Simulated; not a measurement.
CmC (space group P6_3/mmc, No. 194): the end point of a relaxation at fixed volume with the program, DFT PBEsol, scalar-relativistic, plane waves, PAW; the starting structure was generated, so it need not be a known form of this composition.

```cif
data_structure
_symmetry_space_group_name_H-M 'P6_3/mmc'
_symmetry_Int_Tables_number 194
_cell_length_a 3.4409
_cell_length_b 3.4409
_cell_length_c 5.9768
_cell_angle_alpha 90.000
_cell_angle_beta 90.000
_cell_angle_gamma 120.000
_cell_volume 61.28
loop_
_atom_site_label
_atom_site_type_symbol
_atom_site_symmetry_multiplicity
_atom_site_Wyckoff_symbol
_atom_site_fract_x
_atom_site_fract_y
_atom_site_fract_z
_atom_site_occupancy
Cm1 Cm 2 c 0.33333 0.66667 0.25000 1
C1 C 2 a 0.00000 0.00000 0.00000 1
```

Describe the stacking along c, with columns A (0, 0), B (1/3, 2/3), C (2/3, 1/3) of the hexagonal mesh.

C(A) – Cm(B) – C(A) – Cm(C) (four layers in 5.98 Å).

C layers alone: AA, a sequence in which some neighbouring layers lie directly above each other.

Cm: two trigonal-prismatic sites, counted in one hexagonal cell.

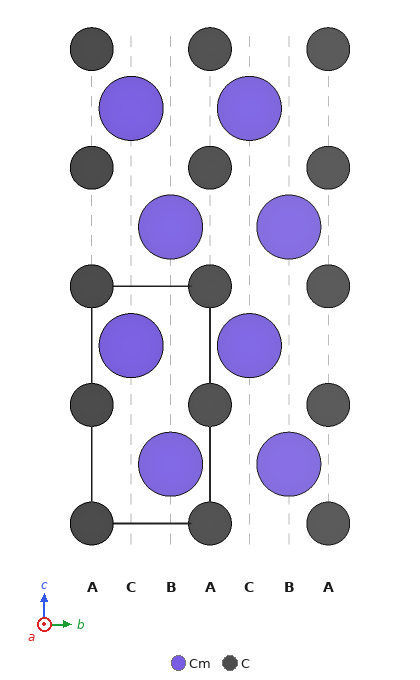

The picture looks along a close-packed row of the hexagonal mesh; c points upwards. The dashed lines mark the three columns A (0, 0), B (1/3, 2/3) and C (2/3, 1/3). The sequence starts with the first layer at or above the cell's origin.

Cost: the PBEsol fixed-volume relaxation behind this (4 atoms in its input) needed 22 s (wall time) on 4 threads (processor not recorded). The program was a development build.
